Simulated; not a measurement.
**Molecular dynamics, with input and output: MoF6 (part 1 of 3)**

System: MoF6.
Method: RHF/def2-SVP.

It belongs to a series of runs on one base structure; here: dynamics from the start. Figures and captions count atoms from 1; the log counts them from 0 in places.

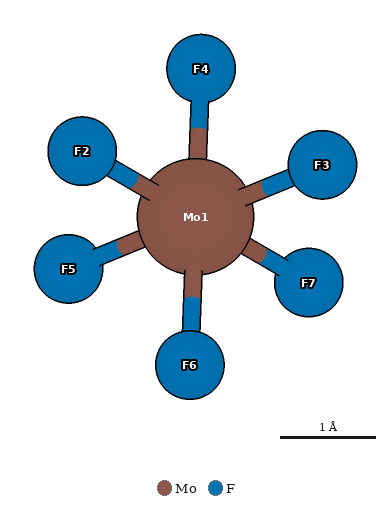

The starting structure (ball-and-stick view, seen at a tilt; atoms are numbered from 1 in the order of the input). Sticks mark near contacts.

Input:
```yaml
crystal:
  periodic: [false, false, false]
  atoms:
    - { symbol: Mo, position_ang: [0.0, 0.0, 0.0] }
    - { symbol: F, position_ang: [0.0, 0.0, 1.791971] }
    - { symbol: F, position_ang: [1.791971, 0.0, 0.0] }
    - { symbol: F, position_ang: [0.0, 1.791971, 0.0] }
    - { symbol: F, position_ang: [-1.791971, 0.0, 0.0] }
    - { symbol: F, position_ang: [0.0, -1.791971, 0.0] }
    - { symbol: F, position_ang: [0.0, 0.0, -1.791971] }
basis:
  gaussian: { orbitals: def2-SVP }
hamiltonian:
  xc: hf
md:
  timestep: 1.0
  n_steps: 250
  ensemble: nve
  temperature: 2000.0
  initial_velocities: maxwell_boltzmann
  seed: 827362
```

Launch command:
```bash
dft run input.yaml --threads 2 --pin off --max-ram 3072MiB --backend cpu --events-out ev --progress --plain --runs-dir out
```

Output:
```
Engine: dft, aarch64-unknown-linux-gnu
Functional definition: HF
  exchange = exact_x
  correlation = 0
1196 factors; integrals over basis functions are off by at most 1.6e-4 eV
mean field evaluation 1: about -18048.5521 eV, gradient 8.1e1 eV
mean field evaluation 2: about -18048.7922 eV, gradient 8.1e1 eV
mean field evaluation 4: about -18060.7778 eV, gradient 3.4e0 eV
mean field evaluation 8: about -18060.8495 eV, gradient 7.7e-2 eV
mean field -18060.84952849 eV, -663.7239780886 hartree, gradient 7.9e-5 eV, S^2 0.000000; 0 other end points of the search recorded, 0 dependent functions left out
the calculation of the forces begins
reference -18060.84952849 eV, -663.7239780886 hartree; 34, 34 occupied and 81, 81 virtual orbitals, 1196 factors
md step     0: t =     0.00 fs  T =  2000.0 K  F+E_penalty+E_count = -18060.84952849 eV  E_kin = 1.292600 eV  conserved = -18059.55692850 eV  (40 SCF iters)
these checks for a lower state are left out or cut short: starts, cluster_reference, orbital_swaps, neighbouring_geometries, increment
1196 factors; integrals over basis functions are off by at most 1.6e-4 eV
mean field evaluation 16: about -18060.8354 eV, gradient 1.9e0 eV
mean field -18060.84119618 eV, -663.7236718817 hartree, gradient 2.6e-5 eV, S^2 0.000000; 0 other end points of the search recorded, 0 dependent functions left out
the calculation of the forces begins
reference -18060.84119618 eV, -663.7236718817 hartree; 34, 34 occupied and 81, 81 virtual orbitals, 1196 factors
md step     1: t =     1.00 fs  T =  1987.1 K  F+E_penalty+E_count = -18060.84119618 eV  E_kin = 1.284275 eV  conserved = -18059.55692098 eV  (41 SCF iters)
[... from here on the SCF iterations and repeated set-up lines of each step are left out, up to the last step ...]
md step     2: t =     2.00 fs  T =  1949.1 K  F+E_penalty+E_count = -18060.81655501 eV  E_kin = 1.259702 eV  conserved = -18059.55685283 eV  (41 SCF iters)
md step     3: t =     3.00 fs  T =  1887.7 K  F+E_penalty+E_count = -18060.77677081 eV  E_kin = 1.220043 eV  conserved = -18059.55672809 eV  (41 SCF iters)
md step     4: t =     4.00 fs  T =  1806.2 K  F+E_penalty+E_count = -18060.72389775 eV  E_kin = 1.167344 eV  conserved = -18059.55655398 eV  (42 SCF iters)
md step     5: t =     5.00 fs  T =  1708.8 K  F+E_penalty+E_count = -18060.66074517 eV  E_kin = 1.104401 eV  conserved = -18059.55634392 eV  (43 SCF iters)
md step     6: t =     6.00 fs  T =  1600.7 K  F+E_penalty+E_count = -18060.59067334 eV  E_kin = 1.034559 eV  conserved = -18059.55611481 eV  (43 SCF iters)
md step     7: t =     7.00 fs  T =  1487.6 K  F+E_penalty+E_count = -18060.51733315 eV  E_kin = 0.961447 eV  conserved = -18059.55588590 eV  (43 SCF iters)
md step     8: t =     8.00 fs  T =  1375.0 K  F+E_penalty+E_count = -18060.44436659 eV  E_kin = 0.888690 eV  conserved = -18059.55567628 eV  (43 SCF iters)
md step     9: t =     9.00 fs  T =  1268.1 K  F+E_penalty+E_count = -18060.37510293 eV  E_kin = 0.819599 eV  conserved = -18059.55550375 eV  (42 SCF iters)
md step    10: t =    10.00 fs  T =  1171.1 K  F+E_penalty+E_count = -18060.31228720 eV  E_kin = 0.756907 eV  conserved = -18059.55538042 eV  (43 SCF iters)
md step    11: t =    11.00 fs  T =  1087.1 K  F+E_penalty+E_count = -18060.25788885 eV  E_kin = 0.702577 eV  conserved = -18059.55531181 eV  (43 SCF iters)
md step    12: t =    12.00 fs  T =  1017.7 K  F+E_penalty+E_count = -18060.21301581 eV  E_kin = 0.657720 eV  conserved = -18059.55529575 eV  (43 SCF iters)
md step    13: t =    13.00 fs  T =   963.4 K  F+E_penalty+E_count = -18060.17794427 eV  E_kin = 0.622621 eV  conserved = -18059.55532361 eV  (44 SCF iters)
md step    14: t =    14.00 fs  T =   923.5 K  F+E_penalty+E_count = -18060.15228011 eV  E_kin = 0.596865 eV  conserved = -18059.55541506 eV  (44 SCF iters)
md step    15: t =    15.00 fs  T =   896.7 K  F+E_penalty+E_count = -18060.13501892 eV  E_kin = 0.579527 eV  conserved = -18059.55549206 eV  (44 SCF iters)
md step    16: t =    16.00 fs  T =   881.0 K  F+E_penalty+E_count = -18060.12498706 eV  E_kin = 0.569375 eV  conserved = -18059.55561238 eV  (45 SCF iters)
md step    17: t =    17.00 fs  T =   874.3 K  F+E_penalty+E_count = -18060.12074819 eV  E_kin = 0.565056 eV  conserved = -18059.55569250 eV  (45 SCF iters)
md step    18: t =    18.00 fs  T =   874.6 K  F+E_penalty+E_count = -18060.12099644 eV  E_kin = 0.565231 eV  conserved = -18059.55576511 eV  (73 SCF iters)
md step    19: t =    19.00 fs  T =   879.9 K  F+E_penalty+E_count = -18060.12451956 eV  E_kin = 0.568658 eV  conserved = -18059.55586164 eV  (45 SCF iters)
md step    20: t =    20.00 fs  T =   888.5 K  F+E_penalty+E_count = -18060.13012756 eV  E_kin = 0.574208 eV  conserved = -18059.55591965 eV  (44 SCF iters)
md step    21: t =    21.00 fs  T =   898.7 K  F+E_penalty+E_count = -18060.13682955 eV  E_kin = 0.580856 eV  conserved = -18059.55597399 eV  (44 SCF iters)
md step    22: t =    22.00 fs  T =   909.2 K  F+E_penalty+E_count = -18060.14367129 eV  E_kin = 0.587644 eV  conserved = -18059.55602698 eV  (44 SCF iters)
md step    23: t =    23.00 fs  T =   918.5 K  F+E_penalty+E_count = -18060.14973409 eV  E_kin = 0.593653 eV  conserved = -18059.55608124 eV  (44 SCF iters)
md step    24: t =    24.00 fs  T =   925.2 K  F+E_penalty+E_count = -18060.15411389 eV  E_kin = 0.597978 eV  conserved = -18059.55613602 eV  (43 SCF iters)
md step    25: t =    25.00 fs  T =   928.0 K  F+E_penalty+E_count = -18060.15596643 eV  E_kin = 0.599744 eV  conserved = -18059.55622198 eV  (43 SCF iters)
md step    26: t =    26.00 fs  T =   925.5 K  F+E_penalty+E_count = -18060.15444517 eV  E_kin = 0.598146 eV  conserved = -18059.55629948 eV  (43 SCF iters)
md step    27: t =    27.00 fs  T =   916.8 K  F+E_penalty+E_count = -18060.14884724 eV  E_kin = 0.592514 eV  conserved = -18059.55633306 eV  (42 SCF iters)
md step    28: t =    28.00 fs  T =   901.2 K  F+E_penalty+E_count = -18060.13876844 eV  E_kin = 0.582423 eV  conserved = -18059.55634560 eV  (43 SCF iters)
md step    29: t =    29.00 fs  T =   878.5 K  F+E_penalty+E_count = -18060.12413017 eV  E_kin = 0.567799 eV  conserved = -18059.55633076 eV  (43 SCF iters)
md step    30: t =    30.00 fs  T =   849.5 K  F+E_penalty+E_count = -18060.10531794 eV  E_kin = 0.549037 eV  conserved = -18059.55628085 eV  (43 SCF iters)
md step    31: t =    31.00 fs  T =   815.5 K  F+E_penalty+E_count = -18060.08327404 eV  E_kin = 0.527081 eV  conserved = -18059.55619341 eV  (43 SCF iters)
md step    32: t =    32.00 fs  T =   779.0 K  F+E_penalty+E_count = -18060.05953139 eV  E_kin = 0.503461 eV  conserved = -18059.55607014 eV  (43 SCF iters)
md step    33: t =    33.00 fs  T =   743.1 K  F+E_penalty+E_count = -18060.03617307 eV  E_kin = 0.480254 eV  conserved = -18059.55591885 eV  (43 SCF iters)
md step    34: t =    34.00 fs  T =   711.7 K  F+E_penalty+E_count = -18060.01566364 eV  E_kin = 0.459941 eV  conserved = -18059.55572275 eV  (43 SCF iters)
md step    35: t =    35.00 fs  T =   688.8 K  F+E_penalty+E_count = -18060.00073528 eV  E_kin = 0.445169 eV  conserved = -18059.55556609 eV  (43 SCF iters)
md step    36: t =    36.00 fs  T =   678.4 K  F+E_penalty+E_count = -18059.99387389 eV  E_kin = 0.438434 eV  conserved = -18059.55544013 eV  (43 SCF iters)
md step    37: t =    37.00 fs  T =   683.5 K  F+E_penalty+E_count = -18059.99708762 eV  E_kin = 0.441721 eV  conserved = -18059.55536685 eV  (43 SCF iters)
md step    38: t =    38.00 fs  T =   705.8 K  F+E_penalty+E_count = -18060.01153972 eV  E_kin = 0.456178 eV  conserved = -18059.55536157 eV  (43 SCF iters)
md step    39: t =    39.00 fs  T =   745.6 K  F+E_penalty+E_count = -18060.03731318 eV  E_kin = 0.481883 eV  conserved = -18059.55542984 eV  (43 SCF iters)
md step    40: t =    40.00 fs  T =   801.1 K  F+E_penalty+E_count = -18060.07332871 eV  E_kin = 0.517763 eV  conserved = -18059.55556563 eV  (43 SCF iters)
md step    41: t =    41.00 fs  T =   869.1 K  F+E_penalty+E_count = -18060.11744110 eV  E_kin = 0.561690 eV  conserved = -18059.55575117 eV  (43 SCF iters)
md step    42: t =    42.00 fs  T =   945.0 K  F+E_penalty+E_count = -18060.16673100 eV  E_kin = 0.610733 eV  conserved = -18059.55599773 eV  (43 SCF iters)
md step    43: t =    43.00 fs  T =  1023.5 K  F+E_penalty+E_count = -18060.21772817 eV  E_kin = 0.661514 eV  conserved = -18059.55621376 eV  (44 SCF iters)
md step    44: t =    44.00 fs  T =  1099.5 K  F+E_penalty+E_count = -18060.26700693 eV  E_kin = 0.710598 eV  conserved = -18059.55640922 eV  (44 SCF iters)
md step    45: t =    45.00 fs  T =  1167.9 K  F+E_penalty+E_count = -18060.31137763 eV  E_kin = 0.754842 eV  conserved = -18059.55653607 eV  (43 SCF iters)
md step    46: t =    46.00 fs  T =  1224.9 K  F+E_penalty+E_count = -18060.34830612 eV  E_kin = 0.791657 eV  conserved = -18059.55664924 eV  (44 SCF iters)
md step    47: t =    47.00 fs  T =  1267.5 K  F+E_penalty+E_count = -18060.37586967 eV  E_kin = 0.819155 eV  conserved = -18059.55671434 eV  (43 SCF iters)
md step    48: t =    48.00 fs  T =  1293.8 K  F+E_penalty+E_count = -18060.39292628 eV  E_kin = 0.836190 eV  conserved = -18059.55673587 eV  (44 SCF iters)
md step    49: t =    49.00 fs  T =  1303.3 K  F+E_penalty+E_count = -18060.39903178 eV  E_kin = 0.842311 eV  conserved = -18059.55672082 eV  (44 SCF iters)
md step    50: t =    50.00 fs  T =  1296.1 K  F+E_penalty+E_count = -18060.39437293 eV  E_kin = 0.837663 eV  conserved = -18059.55670996 eV  (44 SCF iters)
md step    51: t =    51.00 fs  T =  1273.2 K  F+E_penalty+E_count = -18060.37954643 eV  E_kin = 0.822868 eV  conserved = -18059.55667861 eV  (45 SCF iters)
md step    52: t =    52.00 fs  T =  1236.1 K  F+E_penalty+E_count = -18060.35550320 eV  E_kin = 0.798903 eV  conserved = -18059.55660008 eV  (69 SCF iters)
md step    53: t =    53.00 fs  T =  1186.8 K  F+E_penalty+E_count = -18060.32352180 eV  E_kin = 0.767010 eV  conserved = -18059.55651189 eV  (44 SCF iters)
md step    54: t =    54.00 fs  T =  1127.4 K  F+E_penalty+E_count = -18060.28504319 eV  E_kin = 0.728628 eV  conserved = -18059.55641485 eV  (44 SCF iters)
md step    55: t =    55.00 fs  T =  1060.4 K  F+E_penalty+E_count = -18060.24166811 eV  E_kin = 0.685358 eV  conserved = -18059.55631029 eV  (44 SCF iters)
md step    56: t =    56.00 fs  T =   988.6 K  F+E_penalty+E_count = -18060.19513530 eV  E_kin = 0.638937 eV  conserved = -18059.55619814 eV  (45 SCF iters)
md step    57: t =    57.00 fs  T =   914.8 K  F+E_penalty+E_count = -18060.14730862 eV  E_kin = 0.591229 eV  conserved = -18059.55607953 eV  (44 SCF iters)
md step    58: t =    58.00 fs  T =   842.0 K  F+E_penalty+E_count = -18060.10015053 eV  E_kin = 0.544193 eV  conserved = -18059.55595756 eV  (45 SCF iters)
md step    59: t =    59.00 fs  T =   773.4 K  F+E_penalty+E_count = -18060.05566774 eV  E_kin = 0.499831 eV  conserved = -18059.55583697 eV  (45 SCF iters)
md step    60: t =    60.00 fs  T =   711.9 K  F+E_penalty+E_count = -18060.01582361 eV  E_kin = 0.460097 eV  conserved = -18059.55572666 eV  (44 SCF iters)
md step    61: t =    61.00 fs  T =   660.3 K  F+E_penalty+E_count = -18059.98240842 eV  E_kin = 0.426772 eV  conserved = -18059.55563627 eV  (45 SCF iters)
md step    62: t =    62.00 fs  T =   620.9 K  F+E_penalty+E_count = -18059.95688738 eV  E_kin = 0.401312 eV  conserved = -18059.55557511 eV  (45 SCF iters)
md step    63: t =    63.00 fs  T =   595.2 K  F+E_penalty+E_count = -18059.94028102 eV  E_kin = 0.384697 eV  conserved = -18059.55558420 eV  (45 SCF iters)
md step    64: t =    64.00 fs  T =   583.8 K  F+E_penalty+E_count = -18059.93293572 eV  E_kin = 0.377301 eV  conserved = -18059.55563481 eV  (45 SCF iters)
md step    65: t =    65.00 fs  T =   586.1 K  F+E_penalty+E_count = -18059.93451993 eV  E_kin = 0.378823 eV  conserved = -18059.55569715 eV  (45 SCF iters)
md step    66: t =    66.00 fs  T =   600.8 K  F+E_penalty+E_count = -18059.94408813 eV  E_kin = 0.388291 eV  conserved = -18059.55579668 eV  (45 SCF iters)
md step    67: t =    67.00 fs  T =   625.3 K  F+E_penalty+E_count = -18059.96007576 eV  E_kin = 0.404153 eV  conserved = -18059.55592291 eV  (45 SCF iters)
md step    68: t =    68.00 fs  T =   656.7 K  F+E_penalty+E_count = -18059.98048757 eV  E_kin = 0.424424 eV  conserved = -18059.55606382 eV  (45 SCF iters)
md step    69: t =    69.00 fs  T =   691.5 K  F+E_penalty+E_count = -18060.00309609 eV  E_kin = 0.446891 eV  conserved = -18059.55620545 eV  (44 SCF iters)
md step    70: t =    70.00 fs  T =   726.2 K  F+E_penalty+E_count = -18060.02565615 eV  E_kin = 0.469321 eV  conserved = -18059.55633483 eV  (44 SCF iters)
md step    71: t =    71.00 fs  T =   757.6 K  F+E_penalty+E_count = -18060.04610222 eV  E_kin = 0.489659 eV  conserved = -18059.55644336 eV  (44 SCF iters)
md step    72: t =    72.00 fs  T =   783.2 K  F+E_penalty+E_count = -18060.06269965 eV  E_kin = 0.506175 eV  conserved = -18059.55652436 eV  (43 SCF iters)
md step    73: t =    73.00 fs  T =   800.8 K  F+E_penalty+E_count = -18060.07411650 eV  E_kin = 0.517574 eV  conserved = -18059.55654223 eV  (43 SCF iters)
md step    74: t =    74.00 fs  T =   809.3 K  F+E_penalty+E_count = -18060.07963157 eV  E_kin = 0.523039 eV  conserved = -18059.55659249 eV  (43 SCF iters)
md step    75: t =    75.00 fs  T =   808.0 K  F+E_penalty+E_count = -18060.07881967 eV  E_kin = 0.522234 eV  conserved = -18059.55658535 eV  (42 SCF iters)
md step    76: t =    76.00 fs  T =   797.3 K  F+E_penalty+E_count = -18060.07183002 eV  E_kin = 0.515276 eV  conserved = -18059.55655392 eV  (43 SCF iters)
md step    77: t =    77.00 fs  T =   777.8 K  F+E_penalty+E_count = -18060.05914990 eV  E_kin = 0.502678 eV  conserved = -18059.55647169 eV  (43 SCF iters)
md step    78: t =    78.00 fs  T =   750.9 K  F+E_penalty+E_count = -18060.04168756 eV  E_kin = 0.485282 eV  conserved = -18059.55640523 eV  (43 SCF iters)
md step    79: t =    79.00 fs  T =   718.2 K  F+E_penalty+E_count = -18060.02054841 eV  E_kin = 0.464186 eV  conserved = -18059.55636270 eV  (43 SCF iters)
md step    80: t =    80.00 fs  T =   681.8 K  F+E_penalty+E_count = -18059.99694587 eV  E_kin = 0.440667 eV  conserved = -18059.55627842 eV  (42 SCF iters)
md step    81: t =    81.00 fs  T =   643.8 K  F+E_penalty+E_count = -18059.97230985 eV  E_kin = 0.416117 eV  conserved = -18059.55619244 eV  (43 SCF iters)
md step    82: t =    82.00 fs  T =   606.5 K  F+E_penalty+E_count = -18059.94807881 eV  E_kin = 0.391972 eV  conserved = -18059.55610667 eV  (43 SCF iters)
md step    83: t =    83.00 fs  T =   572.0 K  F+E_penalty+E_count = -18059.92568001 eV  E_kin = 0.369656 eV  conserved = -18059.55602441 eV  (43 SCF iters)
md step    84: t =    84.00 fs  T =   542.4 K  F+E_penalty+E_count = -18059.90647853 eV  E_kin = 0.350530 eV  conserved = -18059.55594868 eV  (70 SCF iters)
md step    85: t =    85.00 fs  T =   519.7 K  F+E_penalty+E_count = -18059.89170296 eV  E_kin = 0.335855 eV  conserved = -18059.55584803 eV  (44 SCF iters)
md step    86: t =    86.00 fs  T =   505.6 K  F+E_penalty+E_count = -18059.88254230 eV  E_kin = 0.326753 eV  conserved = -18059.55578936 eV  (45 SCF iters)
md step    87: t =    87.00 fs  T =   501.6 K  F+E_penalty+E_count = -18059.87991698 eV  E_kin = 0.324174 eV  conserved = -18059.55574318 eV  (45 SCF iters)
md step    88: t =    88.00 fs  T =   508.8 K  F+E_penalty+E_count = -18059.88456811 eV  E_kin = 0.328855 eV  conserved = -18059.55571273 eV  (45 SCF iters)
md step    89: t =    89.00 fs  T =   528.0 K  F+E_penalty+E_count = -18059.89697373 eV  E_kin = 0.341272 eV  conserved = -18059.55570214 eV  (45 SCF iters)
md step    90: t =    90.00 fs  T =   559.5 K  F+E_penalty+E_count = -18059.91728777 eV  E_kin = 0.361573 eV  conserved = -18059.55571447 eV  (45 SCF iters)
md step    91: t =    91.00 fs  T =   602.7 K  F+E_penalty+E_count = -18059.94528411 eV  E_kin = 0.389531 eV  conserved = -18059.55575301 eV  (45 SCF iters)
md step    92: t =    92.00 fs  T =   656.8 K  F+E_penalty+E_count = -18059.98028341 eV  E_kin = 0.424496 eV  conserved = -18059.55578725 eV  (46 SCF iters)
md step    93: t =    93.00 fs  T =   720.1 K  F+E_penalty+E_count = -18060.02123840 eV  E_kin = 0.465396 eV  conserved = -18059.55584208 eV  (45 SCF iters)
md step    94: t =    94.00 fs  T =   790.3 K  F+E_penalty+E_count = -18060.06669030 eV  E_kin = 0.510773 eV  conserved = -18059.55591765 eV  (45 SCF iters)
md step    95: t =    95.00 fs  T =   864.7 K  F+E_penalty+E_count = -18060.11486721 eV  E_kin = 0.558861 eV  conserved = -18059.55600644 eV  (45 SCF iters)
md step    96: t =    96.00 fs  T =   940.3 K  F+E_penalty+E_count = -18060.16383496 eV  E_kin = 0.607703 eV  conserved = -18059.55613181 eV  (45 SCF iters)
md step    97: t =    97.00 fs  T =  1013.9 K  F+E_penalty+E_count = -18060.21155862 eV  E_kin = 0.655273 eV  conserved = -18059.55628560 eV  (45 SCF iters)
md step    98: t =    98.00 fs  T =  1082.5 K  F+E_penalty+E_count = -18060.25596092 eV  E_kin = 0.699592 eV  conserved = -18059.55636842 eV  (45 SCF iters)
md step    99: t =    99.00 fs  T =  1143.2 K  F+E_penalty+E_count = -18060.29529384 eV  E_kin = 0.738825 eV  conserved = -18059.55646838 eV  (45 SCF iters)
md step   100: t =   100.00 fs  T =  1193.5 K  F+E_penalty+E_count = -18060.32787008 eV  E_kin = 0.771350 eV  conserved = -18059.55651999 eV  (45 SCF iters)
md step   101: t =   101.00 fs  T =  1231.3 K  F+E_penalty+E_count = -18060.35239562 eV  E_kin = 0.795810 eV  conserved = -18059.55658540 eV  (45 SCF iters)
md step   102: t =   102.00 fs  T =  1255.1 K  F+E_penalty+E_count = -18060.36778755 eV  E_kin = 0.811159 eV  conserved = -18059.55662890 eV  (45 SCF iters)
md step   103: t =   103.00 fs  T =  1263.7 K  F+E_penalty+E_count = -18060.37335680 eV  E_kin = 0.816708 eV  conserved = -18059.55664845 eV  (45 SCF iters)
md step   104: t =   104.00 fs  T =  1256.7 K  F+E_penalty+E_count = -18060.36882348 eV  E_kin = 0.812185 eV  conserved = -18059.55663836 eV  (46 SCF iters)
md step   105: t =   105.00 fs  T =  1234.4 K  F+E_penalty+E_count = -18060.35442173 eV  E_kin = 0.797793 eV  conserved = -18059.55662856 eV  (45 SCF iters)
md step   106: t =   106.00 fs  T =  1198.0 K  F+E_penalty+E_count = -18060.33082795 eV  E_kin = 0.774281 eV  conserved = -18059.55654729 eV  (45 SCF iters)
md step   107: t =   107.00 fs  T =  1149.6 K  F+E_penalty+E_count = -18060.29943986 eV  E_kin = 0.742981 eV  conserved = -18059.55645925 eV  (44 SCF iters)
md step   108: t =   108.00 fs  T =  1092.1 K  F+E_penalty+E_count = -18060.26211525 eV  E_kin = 0.705808 eV  conserved = -18059.55630675 eV  (45 SCF iters)
md step   109: t =   109.00 fs  T =  1029.2 K  F+E_penalty+E_count = -18060.22132322 eV  E_kin = 0.665194 eV  conserved = -18059.55612918 eV  (44 SCF iters)
```

The run behind this (7 atoms in its input) needed 9.1 min on 2 threads of Arm Neoverse V1, with a peak memory of 0.26 GiB. The host was shared, and the program was a development build.
